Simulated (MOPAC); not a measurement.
# CH$_{6}$O$_{2}$Sn: frequency calculation (part 1 of 3)

- system: CH$_{6}$O$_{2}$Sn
- method: PM3, closed shell (MOPAC 23.2.5)

The geometry was optimised with PM3.

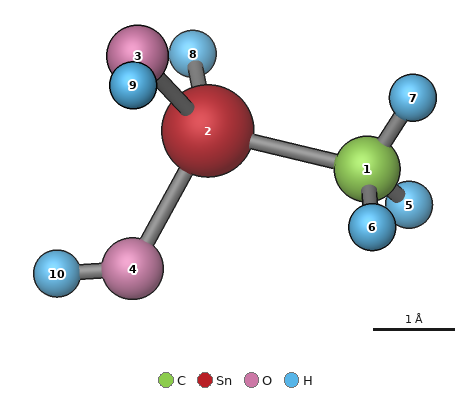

Fig. 1: The input geometry (ball-and-stick view, seen at a tilt; atoms are numbered from 1 in the order of the input). Sticks mark near contacts. Bond lengths as drawn: C–H 1.09 Å, C–Sn 2.09 Å, H–O 0.94 Å, H–Sn 1.67 Å and O–Sn 1.95 Å.

**Input file (mol.mop)**
```
THERMO(200,600,200) FORCE SINGLET PM3 AUX(PRECISION=6) THREADS=1
CH6O2Sn charge 0
[CH3][SnH]([OH])[OH]
C -1.357528 1 0.763084 1 -0.058452 1
Sn 0.205459 1 -0.609464 1 -0.209437 1
O 0.898193 1 -1.092870 1 1.549506 1
O 1.668881 1 0.347481 1 -1.079801 1
H -1.806538 1 0.971208 1 -1.033972 1
H -1.019110 1 1.720142 1 0.348526 1
H -2.154679 1 0.396596 1 0.594674 1
H -0.190702 1 -2.033796 1 -0.982803 1
H 1.219227 1 -0.454787 1 2.159369 1
H 2.539561 1 -0.000335 1 -1.132450 1
```

Hardware: 1 thread of Intel Xeon (Granite Rapids), 64 GiB of memory available, shared host.

Command:
```bash
mopac mol.mop
```

**The program's output**
```
MOPAC v23.2.5
PM3 CALCULATION RESULTS

 *  PM3        - The PM3 Hamiltonian to be used
 *  SINGLET    - SPIN STATE DEFINED AS A SINGLET
 *  FORCE      - FORCE CALCULATION SPECIFIED
 *  THREADS=1  - MULTI-THREADING NOT USED
 *  AUX        - OUTPUT AUXILIARY INFORMATION
 *  THERMO     - THERMODYNAMIC QUANTITIES TO BE CALCULATED
THERMO(200,600,200) FORCE SINGLET PM3 AUX(PRECISION=6) THREADS=1
 CH6O2Sn charge 0
 [CH3][SnH]([OH])[OH]
   ATOM   CHEMICAL          X               Y               Z
  NUMBER   SYMBOL      (ANGSTROMS)     (ANGSTROMS)     (ANGSTROMS)

     1       C         -1.35752800  *   0.76308400  *  -0.05845200  *
     2      Sn          0.20545900  *  -0.60946400  *  -0.20943700  *
     3       O          0.89819300  *  -1.09287000  *   1.54950600  *
     4       O          1.66888100  *   0.34748100  *  -1.07980100  *
     5       H         -1.80653800  *   0.97120800  *  -1.03397200  *
     6       H         -1.01911000  *   1.72014200  *   0.34852600  *
     7       H         -2.15467900  *   0.39659600  *   0.59467400  *
     8       H         -0.19070200  *  -2.03379600  *  -0.98280300  *
     9       H          1.21922700  *  -0.45478700  *   2.15936900  *
    10       H          2.53956100  *  -0.00033500  *  -1.13245000  *

          CARTESIAN COORDINATES

    NO.       ATOM           X           Y           Z

     1         C         -1.3575      0.7631     -0.0585
     2        Sn          0.2055     -0.6095     -0.2094
     3         O          0.8982     -1.0929      1.5495
     4         O          1.6689      0.3475     -1.0798
     5         H         -1.8065      0.9712     -1.0340
     6         H         -1.0191      1.7201      0.3485
     7         H         -2.1547      0.3966      0.5947
     8         H         -0.1907     -2.0338     -0.9828
     9         H          1.2192     -0.4548      2.1594
    10         H          2.5396     -0.0003     -1.1324

           Empirical Formula: C H6 O2 Sn  =    10 atoms

      MOLECULAR POINT GROUP   :   C1

 SINGLET STATE CALCULATION

      RHF CALCULATION, NO. OF DOUBLY OCCUPIED LEVELS = 13

          HEAT OF FORMATION =     -91.278499 KCALS/MOLE

          CARTESIAN COORDINATE DERIVATIVES

   NUMBER  ATOM         X            Y            Z

     1       C      0.000090    -0.003299     0.015335
     2      Sn     -0.004761     0.002421     0.016139
     3       O      0.020063    -0.036746     0.053505
     4       O      0.000468    -0.012715    -0.040780
     5       H      0.011852     0.004755     0.014393
     6       H     -0.005072     0.007707    -0.025413
     7       H     -0.003174    -0.014227    -0.001156
     8       H     -0.002595     0.008798    -0.014653
     9       H     -0.008702     0.042075    -0.044609
    10       H     -0.008170     0.001231     0.027239

 DIPOLE           X         Y         Z       TOTAL
 POINT-CHG.    -0.643    -0.661     1.122     1.452
 HYBRID        -0.108     0.509    -0.782     0.939
 SUM           -0.750    -0.152     0.340     0.837

          GRADIENT NORM =   0.11505

          MOLECULAR WEIGHT =  168.75

          ROTATIONAL CONSTANTS IN CM(-1)

          A =    0.15427709   B =    0.13904902   C =    0.09415918

           PRINCIPAL MOMENTS OF INERTIA IN UNITS OF 10**(-40)*GRAM-CM**2

          A =      181.4446   B =      201.3157   C =      297.2918

          ORIENTATION OF MOLECULE IN FORCE CALCULATION

    NO.       ATOM         X         Y         Z

     1          C      -2.0256   -0.1072    0.1720
     2         Sn       0.0600   -0.1072    0.1720
     3          O       0.7699    1.7104    0.1720
     4          O       0.5899   -0.8532   -1.5535
     5          H      -2.4284   -1.1204    0.2597
     6          H      -2.4313    0.3196   -0.7496
     7          H      -2.4291    0.4762    1.0046
     8          H       0.7564   -0.8998    1.4644
     9          H       0.5464    2.3405   -0.4876
    10          H       1.4752   -0.8256   -1.8657

    FIRST DERIVATIVES WILL BE USED IN THE CALCULATION OF SECOND DERIVATIVES

          ESTIMATED TIME TO COMPLETE CALCULATION =        0.00 SECONDS

    FOR POINT-GROUP C1   THERE ARE   1 UNIQUE SYMMETRY FUNCTIONS.

 STEP:   1 TIME =     0.00 SECS, INTEGRAL =      0.00 TIME LEFT: 172800.00
 STEP:   2 TIME =     0.01 SECS, INTEGRAL =      0.01 TIME LEFT: 172799.99
 STEP:   3 TIME =     0.00 SECS, INTEGRAL =      0.01 TIME LEFT: 172799.99
 STEP:   4 TIME =     0.00 SECS, INTEGRAL =      0.01 TIME LEFT: 172799.99
 STEP:   5 TIME =     0.00 SECS, INTEGRAL =      0.01 TIME LEFT: 172799.99
 STEP:   6 TIME =     0.01 SECS, INTEGRAL =      0.02 TIME LEFT: 172799.98
 STEP:   7 TIME =     0.00 SECS, INTEGRAL =      0.02 TIME LEFT: 172799.98
 STEP:   8 TIME =     0.00 SECS, INTEGRAL =      0.02 TIME LEFT: 172799.98
 STEP:   9 TIME =     0.00 SECS, INTEGRAL =      0.02 TIME LEFT: 172799.98
 STEP:  10 TIME =     0.01 SECS, INTEGRAL =      0.02 TIME LEFT: 172799.98
 STEP:  11 TIME =     0.00 SECS, INTEGRAL =      0.02 TIME LEFT: 172799.98
 STEP:  12 TIME =     0.00 SECS, INTEGRAL =      0.02 TIME LEFT: 172799.98
 STEP:  13 TIME =     0.01 SECS, INTEGRAL =      0.03 TIME LEFT: 172799.97
 STEP:  14 TIME =     0.00 SECS, INTEGRAL =      0.03 TIME LEFT: 172799.97
 STEP:  15 TIME =     0.00 SECS, INTEGRAL =      0.03 TIME LEFT: 172799.97
 STEP:  16 TIME =     0.00 SECS, INTEGRAL =      0.03 TIME LEFT: 172799.97
 STEP:  17 TIME =     0.01 SECS, INTEGRAL =      0.04 TIME LEFT: 172799.96
 STEP:  18 TIME =     0.00 SECS, INTEGRAL =      0.04 TIME LEFT: 172799.96
 STEP:  19 TIME =     0.00 SECS, INTEGRAL =      0.04 TIME LEFT: 172799.96
 STEP:  20 TIME =     0.00 SECS, INTEGRAL =      0.04 TIME LEFT: 172799.96
 STEP:  21 TIME =     0.00 SECS, INTEGRAL =      0.04 TIME LEFT: 172799.96
 STEP:  22 TIME =     0.01 SECS, INTEGRAL =      0.05 TIME LEFT: 172799.95
 STEP:  23 TIME =     0.00 SECS, INTEGRAL =      0.05 TIME LEFT: 172799.95
 STEP:  24 TIME =     0.00 SECS, INTEGRAL =      0.05 TIME LEFT: 172799.95
 STEP:  25 TIME =     0.00 SECS, INTEGRAL =      0.05 TIME LEFT: 172799.95
 STEP:  26 TIME =     0.01 SECS, INTEGRAL =      0.05 TIME LEFT: 172799.95
 STEP:  27 TIME =     0.00 SECS, INTEGRAL =      0.05 TIME LEFT: 172799.95
 STEP:  28 TIME =     0.00 SECS, INTEGRAL =      0.05 TIME LEFT: 172799.95
 STEP:  29 TIME =     0.00 SECS, INTEGRAL =      0.05 TIME LEFT: 172799.95
 STEP:  30 TIME =     0.01 SECS, INTEGRAL =      0.06 TIME LEFT: 172799.94

(To convert to Hartree/Bohr^2, multiply by (10^(-21) x N x a0^2)/(4.184 x 627.51) =  0.0642)

           FORCE MATRIX IN MILLIDYNES/ANGSTROM

                  C  1      Sn  2       O  3       O  4       H  5       H  6
 ------------------------------------------------------------------------------
     C    1  11.763721
    Sn    2   1.619059   9.979738
     O    3   0.176287   4.504525  11.184815
     O    4   0.204234   4.438582   0.141111  11.156178
     H    5   4.896754   0.328297   0.038461   0.020130   5.628305
     H    6   4.909277   0.338134   0.018820   0.020700   0.611152   5.636682
     H    7   4.895056   0.321254   0.023667   0.039987   0.604445   0.603381
     H    8   0.147304   2.907785   0.157549   0.123348   0.013954   0.034223
     H    9   0.029632   0.511622   8.685207   0.039524   0.005285   0.003894
     H   10   0.050652   0.506920   0.040011   8.690296   0.002943   0.003970

                  H  7       H  8       H  9       H 10
 ------------------------------------------------------
     H    7   5.623982
     H    8   0.016002   2.949777
     H    9   0.004339   0.048116   8.937303
     H   10   0.012026   0.022735   0.011570   8.939362

          HEAT OF FORMATION =     -91.278499 KCALS/MOLE

          ZERO POINT ENERGY      44.412 KCAL/MOL

           NORMAL COORDINATE ANALYSIS (Total motion = 1 Angstrom)

   Root No.       1         2         3         4         5         6         7         8

                 1 A       2 A       3 A       4 A       5 A       6 A       7 A       8 A

                  50.4     110.2     144.1     152.2     163.2     247.9     524.1     548.3

           1   -0.0001   -0.0046   -0.0112   -0.0114   -0.0107    0.0046    0.2066   -0.0274
           2    0.0005   -0.0063   -0.0880    0.0495   -0.0542    0.0010    0.0003   -0.0004
           3    0.0020   -0.0047   -0.0188    0.0790    0.0662    0.0028   -0.0008    0.0014
           4   -0.0000   -0.0045   -0.0119   -0.0131   -0.0115    0.0029   -0.0247   -0.0040
           5   -0.0016    0.0014    0.0080   -0.0121    0.0182   -0.0002    0.0016   -0.0012
           6   -0.0012    0.0017    0.0121   -0.0051   -0.0244   -0.0019   -0.0018    0.0017
           7    0.0004    0.0360    0.0947   -0.0069    0.0507   -0.0430   -0.0097    0.0071
           8   -0.0018   -0.0141   -0.0345   -0.0143   -0.0074    0.0178   -0.0242   -0.0017
           9    0.0145   -0.0190   -0.0545   -0.0446    0.0752    0.0368   -0.0018    0.0042
          10   -0.0011    0.0165   -0.0068    0.1058    0.0374   -0.0090   -0.0039    0.0091
          11    0.0141   -0.0287    0.0683    0.0531   -0.0706   -0.0168    0.0071   -0.0074
          12   -0.0084    0.0221   -0.0130    0.0030    0.0286    0.0019    0.0188   -0.0043
          13   -0.0044    0.0005    0.0537   -0.0504    0.0481    0.0023    0.1694   -0.0813
          14    0.0292   -0.0068   -0.1153    0.0671   -0.0763    0.0022    0.0087    0.0203
          15    0.3111    0.0159   -0.0276    0.0979    0.0901    0.0037   -0.0094   -0.0360
          16   -0.0008   -0.0063   -0.0203   -0.0488   -0.0922    0.0004    0.2017    0.0758
          17   -0.2768   -0.0294   -0.1148    0.0750   -0.0732    0.0061    0.0024    0.0235
          18   -0.1261   -0.0146   -0.0271    0.1077    0.0944    0.0073   -0.0050   -0.0354
          19    0.0050   -0.0113   -0.0656    0.0638    0.0125    0.0144    0.1743   -0.0597
          20    0.2547    0.0080   -0.1159    0.0618   -0.0789    0.0020    0.0032    0.0234
          21   -0.1734   -0.0180   -0.0263    0.1082    0.0951    0.0072   -0.0117   -0.0332
          22    0.0013   -0.0241   -0.0253   -0.0277   -0.0275   -0.0325    0.0970    0.5066
          23   -0.0111   -0.0128    0.0135   -0.0095    0.0114    0.0089    0.0406    0.1623
          24   -0.0077    0.0025    0.0229    0.0045   -0.0165    0.0223   -0.0500   -0.1694
          25    0.0098   -0.1069    0.1845    0.0336    0.0928    0.4963    0.0293    0.0735
          26    0.0004    0.0536   -0.0674   -0.0465    0.0475   -0.1912    0.0223    0.0306
          27    0.0135    0.0947   -0.1166   -0.0890    0.1138   -0.3455    0.0315    0.0148
          28    0.0039   -0.1053    0.0168    0.1357    0.0496   -0.0560   -0.0104    0.0239
          29   -0.0081    0.5817   -0.0269    0.0731   -0.0828    0.1639    0.0003    0.0361
          30    0.0037   -0.2695    0.0454    0.0877    0.0612   -0.1138    0.0020    0.0378

   Root No.       9        10        11        12        13        14        15        16

                 9 A      10 A      11 A      12 A      13 A      14 A      15 A      16 A

                 564.7     710.2     747.6     770.8     779.0     849.4     864.9    1311.3

           1   -0.0006   -0.0296    0.0027   -0.0006    0.0005    0.0030   -0.0011   -0.0635
           2   -0.0027   -0.0025   -0.0305   -0.0486   -0.0302   -0.0085   -0.0016    0.0003
           3   -0.0026   -0.0076   -0.0208   -0.0268    0.0498   -0.0127   -0.0074    0.0008
           4    0.0015    0.0152   -0.0044   -0.0000    0.0011    0.0060    0.0008   -0.0006
           5   -0.0064    0.0086   -0.0171    0.0106    0.0012    0.0015   -0.0066    0.0002
           6   -0.0042   -0.0180   -0.0091    0.0076   -0.0045   -0.0068    0.0029   -0.0003
           7    0.0015   -0.0581    0.0513   -0.0117    0.0008   -0.0026   -0.0144   -0.0010
           8   -0.0080   -0.1294    0.1104   -0.0345    0.0025   -0.0170    0.0288   -0.0020
           9    0.0092   -0.0133    0.0063   -0.0026   -0.0006    0.0089   -0.0346   -0.0005
          10   -0.0098   -0.0269   -0.0164    0.0118   -0.0030   -0.0474   -0.0105   -0.0004
          11    0.0140    0.0712    0.0351   -0.0176    0.0022    0.0002   -0.0029    0.0007
          12   -0.0063    0.1573    0.0811   -0.0380    0.0071    0.0211   -0.0043    0.0016
          13   -0.0500   -0.0544   -0.1695   -0.2853   -0.2110   -0.0379   -0.0034    0.2829
          14    0.0199    0.0100    0.0470    0.0783    0.0478    0.0111    0.0006   -0.1122
          15    0.0149    0.0105    0.0324    0.0417   -0.0800    0.0137    0.0097    0.0069
          16   -0.0187   -0.0667   -0.0329   -0.0234    0.3488   -0.0348   -0.0356    0.2861
          17    0.0204    0.0068    0.0508    0.0822    0.0478    0.0111    0.0021    0.0450
          18    0.0169    0.0138    0.0337    0.0447   -0.0771    0.0140    0.0103   -0.1049
          19    0.0675    0.0125    0.2182    0.3097   -0.1454    0.0784    0.0316    0.2826
          20    0.0182    0.0053    0.0479    0.0779    0.0481    0.0098    0.0007    0.0648
          21    0.0180    0.0084    0.0352    0.0448   -0.0800    0.0129    0.0079    0.0931
          22   -0.0565    0.0506    0.0370   -0.0069   -0.1059   -0.0063   -0.0567   -0.0023
          23    0.5486   -0.0316   -0.0260   -0.0490   -0.0278   -0.0044   -0.0952   -0.0056
          24    0.3681   -0.0739   -0.0353   -0.0253    0.0366    0.0008   -0.0273    0.0069
          25    0.0377    0.1075   -0.0556    0.0060    0.0093   -0.0767    0.3360    0.0004
          26    0.0723    0.0522   -0.0083   -0.0093    0.0154   -0.1109    0.4119    0.0022
          27    0.0768    0.1129   -0.0765    0.0162    0.0093   -0.0614    0.2358    0.0036
          28   -0.0116   -0.1374   -0.0684    0.0064    0.0038    0.1305    0.0398   -0.0010
          29    0.0137   -0.1068   -0.0498   -0.0270    0.0088    0.2780    0.0625    0.0010
          30   -0.0134   -0.1456   -0.0615   -0.0516    0.0249    0.5004    0.1311    0.0006

   Root No.      17        18        19        20        21        22        23        24

                17 A      18 A      19 A      20 A      21 A      22 A      23 A      24 A

                1405.0    1410.4    2233.5    3128.0    3129.2    3236.4    3992.6    3993.3

           1   -0.0001   -0.0003    0.0027    0.0001    0.0005   -0.0242    0.0000   -0.0000
           2   -0.0334   -0.0298    0.0004   -0.0509   -0.0091   -0.0001   -0.0001    0.0000
           3    0.0291   -0.0340   -0.0005    0.0083   -0.0559   -0.0010   -0.0000    0.0000
           4   -0.0000   -0.0000   -0.0033   -0.0000    0.0000   -0.0001   -0.0001   -0.0001
           5   -0.0000   -0.0000    0.0038   -0.0000   -0.0000   -0.0000    0.0001   -0.0000
           6    0.0000   -0.0000   -0.0062    0.0000   -0.0001    0.0000   -0.0001    0.0001
           7    0.0002    0.0002   -0.0011    0.0000    0.0000    0.0000   -0.0093    0.0036
           8   -0.0001   -0.0001   -0.0010    0.0000   -0.0000   -0.0000    0.0290   -0.0112
           9    0.0000    0.0001   -0.0010   -0.0000   -0.0000   -0.0000   -0.0291    0.0111
          10    0.0000   -0.0001   -0.0002   -0.0000   -0.0001    0.0000   -0.0151   -0.0394
          11    0.0000   -0.0001    0.0008   -0.0000    0.0000    0.0000   -0.0003   -0.0007
          12   -0.0000   -0.0000    0.0010    0.0000   -0.0000    0.0000    0.0058    0.0150
          13    0.1238    0.0935   -0.0036    0.1735    0.0115    0.1015   -0.0003    0.0002
          14   -0.0828   -0.0145    0.0030    0.4385    0.0255    0.3078    0.0002   -0.0002
          15   -0.2482    0.3558   -0.0003   -0.0363   -0.0320   -0.0276   -0.0000    0.0000
          16   -0.1397    0.0647   -0.0071   -0.0982    0.1563    0.1048    0.0000    0.0001
          17    0.1287    0.3774   -0.0011    0.0838   -0.1806   -0.1333   -0.0001    0.0000
          18    0.1357    0.1404    0.0022   -0.2338    0.3493    0.2860    0.0001   -0.0001
          19    0.0169   -0.1506   -0.0046   -0.0758   -0.1746    0.0988   -0.0000   -0.0000
          20    0.3562   -0.0046   -0.0017    0.0902    0.2646   -0.1727   -0.0000    0.0000
          21   -0.2394   -0.0881   -0.0024    0.1708    0.3556   -0.2469   -0.0000    0.0000
          22   -0.0011    0.0009    0.3957   -0.0005    0.0006    0.0001    0.0002    0.0003
          23    0.0004    0.0011   -0.4563   -0.0002   -0.0003    0.0002    0.0001   -0.0006
          24    0.0008    0.0003    0.7391   -0.0002   -0.0001   -0.0004   -0.0001   -0.0004
          25   -0.0014   -0.0014    0.0049    0.0000   -0.0000    0.0001    0.1513   -0.0579
          26   -0.0005   -0.0007    0.0057    0.0001    0.0002    0.0001   -0.4680    0.1796
          27    0.0002   -0.0000    0.0038    0.0000    0.0000   -0.0001    0.4691   -0.1802
          28    0.0000   -0.0004   -0.0024    0.0000    0.0001    0.0000    0.2440    0.6350
          29    0.0001   -0.0002   -0.0013    0.0001    0.0001   -0.0001    0.0043    0.0115
          30   -0.0001   -0.0008   -0.0047    0.0001    0.0003   -0.0002   -0.0926   -0.2411

           MASS-WEIGHTED COORDINATE ANALYSIS (NORMAL COORDINATES)

   Root No.       1         2         3         4         5         6         7         8

                 1 A       2 A       3 A       4 A       5 A       6 A       7 A       8 A

                  50.4     110.2     144.1     152.2     163.2     247.9     524.1     548.3

           1   -0.0006   -0.0222   -0.0531   -0.0555   -0.0496    0.0224    0.8436   -0.1581
           2    0.0030   -0.0306   -0.4165    0.2410   -0.2520    0.0049    0.0012   -0.0021
           3    0.0128   -0.0229   -0.0888    0.3846    0.3079    0.0134   -0.0034    0.0079
           4   -0.0004   -0.0681   -0.1776   -0.2001   -0.1682    0.0444   -0.3169   -0.0725
           5   -0.0323    0.0208    0.1187   -0.1853    0.2652   -0.0025    0.0207   -0.0226
           6   -0.0243    0.0253    0.1800   -0.0778   -0.3567   -0.0295   -0.0237    0.0317
           7    0.0029    0.2017    0.5175   -0.0388    0.2721   -0.2396   -0.0459    0.0475
           8   -0.0130   -0.0789   -0.1886   -0.0803   -0.0397    0.0992   -0.1142   -0.0116
           9    0.1069   -0.1061   -0.2980   -0.2504    0.4033    0.2051   -0.0083    0.0283
          10   -0.0080    0.0925   -0.0373    0.5943    0.2009   -0.0500   -0.0182    0.0608
          11    0.1038   -0.1607    0.3732    0.2981   -0.3790   -0.0938    0.0337   -0.0495
          12   -0.0615    0.1237   -0.0710    0.0168    0.1534    0.0106    0.0884   -0.0287
          13   -0.0081    0.0007    0.0737   -0.0711    0.0648    0.0033    0.2003   -0.1360
          14    0.0538   -0.0096   -0.1581    0.0946   -0.1027    0.0031    0.0103    0.0339
          15    0.5738    0.0223   -0.0379    0.1380    0.1213    0.0052   -0.0111   -0.0601
          16   -0.0015   -0.0088   -0.0278   -0.0688   -0.1241    0.0005    0.2386    0.1267
          17   -0.5106   -0.0413   -0.1574    0.1057   -0.0985    0.0086    0.0028    0.0393
          18   -0.2327   -0.0205   -0.0371    0.1519    0.1271    0.0101   -0.0059   -0.0593
          19    0.0093   -0.0159   -0.0900    0.0900    0.0168    0.0202    0.2061   -0.0998
          20    0.4698    0.0113   -0.1589    0.0871   -0.1063    0.0028    0.0038    0.0391
          21   -0.3199   -0.0253   -0.0361    0.1525    0.1280    0.0101   -0.0138   -0.0555
          22    0.0024   -0.0338   -0.0347   -0.0390   -0.0370   -0.0455    0.1147    0.8471
          23   -0.0204   -0.0180    0.0185   -0.0134    0.0153    0.0124    0.0481    0.2715
          24   -0.0142    0.0035    0.0315    0.0064   -0.0222    0.0312   -0.0592   -0.2832
          25    0.0180   -0.1503    0.2531    0.0473    0.1250    0.6945    0.0346    0.1229
          26    0.0008    0.0753   -0.0925   -0.0655    0.0639   -0.2676    0.0264    0.0512
          27    0.0248    0.1331   -0.1600   -0.1254    0.1532   -0.4835    0.0373    0.0248
          28    0.0071   -0.1480    0.0230    0.1913    0.0668   -0.0784   -0.0123    0.0399
          29   -0.0150    0.8173   -0.0370    0.1031   -0.1115    0.2294    0.0004    0.0604
          30    0.0069   -0.3786    0.0622    0.1237    0.0824   -0.1593    0.0024    0.0633

   Root No.       9        10        11        12        13        14        15        16

                 9 A      10 A      11 A      12 A      13 A      14 A      15 A      16 A
```

Cost: the MOPAC run behind this (10 atoms in its input) took 0.1 s on one thread of Intel Xeon 6975P-C (Granite Rapids). The machine was shared, so the time is rough.
